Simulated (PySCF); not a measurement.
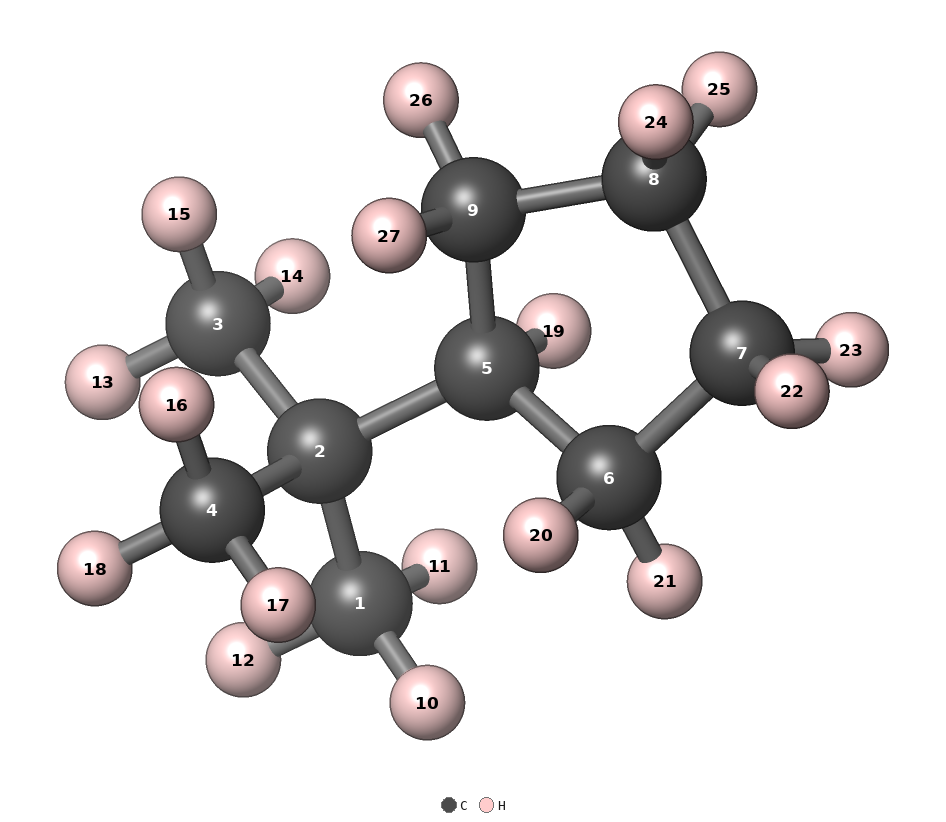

Computed geometry: PBE0-D3(BJ)/def2-SVP optimisation. No frequency run is at hand to confirm it as a minimum.

Q: What is the geometry at C7?

A: C7 has 4 neighbours (C6 at 1.53, C8 at 1.55, H22 at 1.10, H23 at 1.10 Å); the arrangement is tetrahedral.

Q: What is the geometry at C2?

A: C2 has 4 neighbours (C1 at 1.53, C3 at 1.53, C4 at 1.53, C5 at 1.55 Å); the arrangement is tetrahedral.

Q: Describe the coordination of atom 6.

A: C6 has 4 neighbours (C5 at 1.53, C7 at 1.53, H20 at 1.10, H21 at 1.10 Å); the arrangement is tetrahedral.

Q: How are the neighbours of atom 1 arranged?

A: C1 has 4 neighbours (C2 at 1.53, H10 at 1.10, H11 at 1.10, H12 at 1.10 Å); the arrangement is tetrahedral.

Q: What is the dihedral angle C2–C5–C6–C7?

A: 169° in size, that is anti.

The PBE0-D3(BJ)/def2-SVP geometry optimisation behind this (27 atoms in its input) needed 4.4 min (wall time) on one thread (processor not recorded).
